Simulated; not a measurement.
## Electronic structure of GaH3 in real space

```
atom    x (Å)   y (Å)    z (Å)
  Ga   0.2034  0.0000   0.1174
   H   0.7700  0.0000   1.5610
   H   1.7368  0.0000  -0.1136
   H  -1.1316  0.0000  -0.6533
```

Not at a stationary point (largest force 1.9 eV/Å).

Computed with RKS B3LYP/def2-SVP.

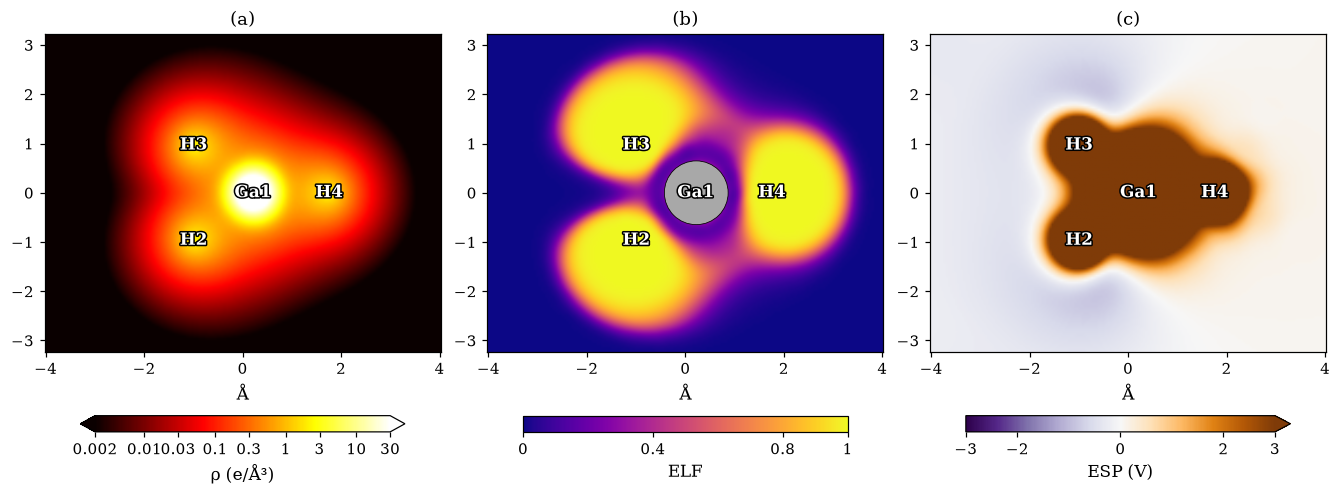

Figure 1. (a) electron density; (b) ELF; (c) electrostatic potential on the molecular plane. Grey discs cover the atomic cores in the ELF map.

**What do the fields say about this system?**

Atoms in the plane: Ga and H. Ga–H (1.54 Å): the density is about 1 e/Å³ at the midpoint; the ELF climbs to about 1 towards the hydrogen. In this plane, outside the dense part of the molecule, the potential is most negative (−0.9 V) near H2 and H3.

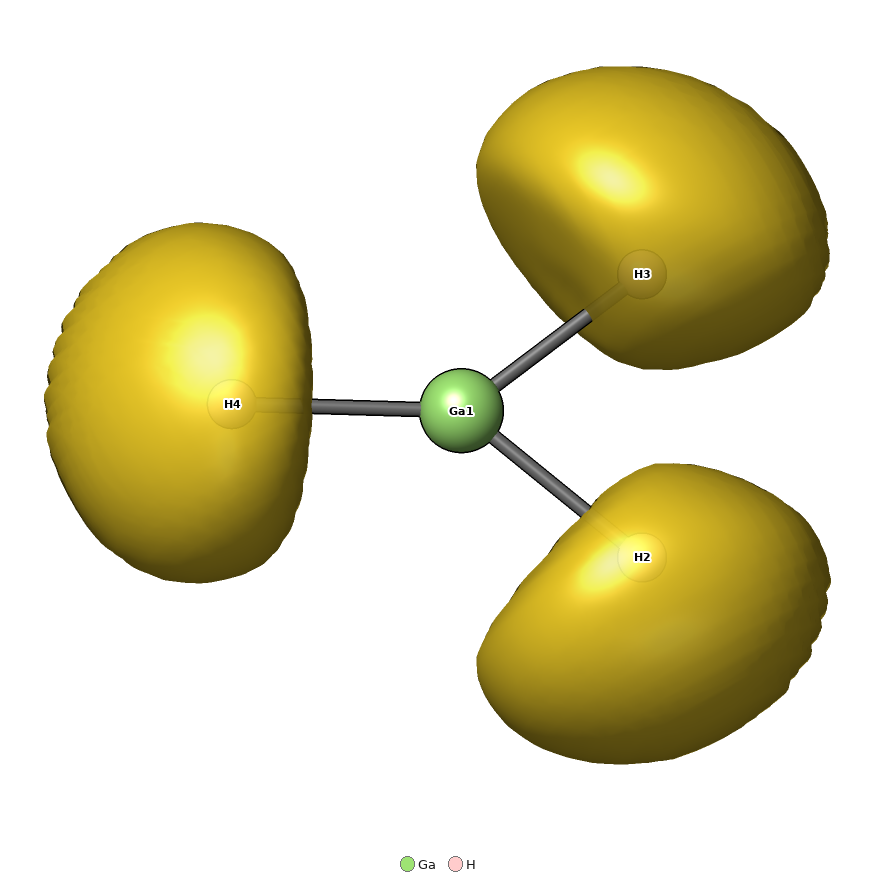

Figure 2. Isosurface of the electron localisation function at 0.85 (yellow), seen at a tilt. Core shells and regions of very low density are left out.

**Identify the bonds, lone pairs and shells in this picture.**

The ELF exceeds this value in three regions around hydrogen nuclei.

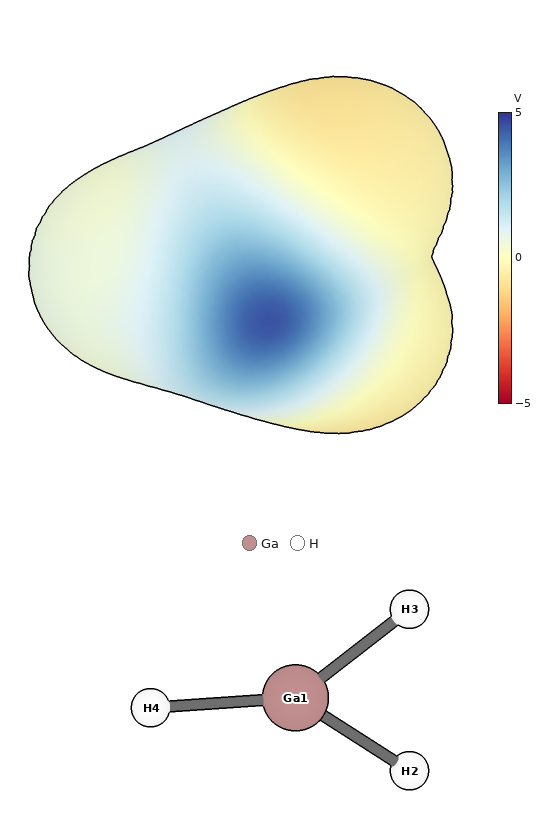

Figure 3. The molecular electrostatic potential painted on the density surface at 0.004 e/bohr³, seen at a tilt; the colour scale runs from red (negative) to blue (positive). The bare structure is drawn below in the same view.

**Which sites attract a positive test charge, and which a negative one?**

A positive charge is drawn to the negative regions and a negative charge to the positive ones. The most negative region (about −0.8 V) lies over H2 and H3, the most positive (about +4.4 V) over Ga1.

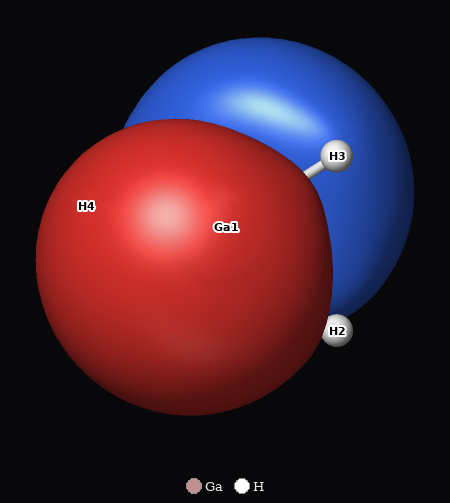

Figure 4. The LUMO at ±0.1 Å⁻³ᐟ² (red and blue are the two phases), seen at a tilt.

**Where does this orbital lie, and at what energy?**

Its weight (Hirshfeld) is mainly on Ga1 (about 85 %); it changes sign across the molecular plane (π type). Its energy is −2.14 eV.

The B3LYP/def2-SVP relaxation behind this (4 atoms in its input) needed 5.7 s of wall time on one thread of Arm Neoverse V1, with a peak memory of 0.09 GiB. The command was `dft run input.yaml --threads 1 --pin off --max-ram 2048MiB --backend cpu --events-out ev --progress --plain --runs-dir out`. The host was shared, and the program was a development build.
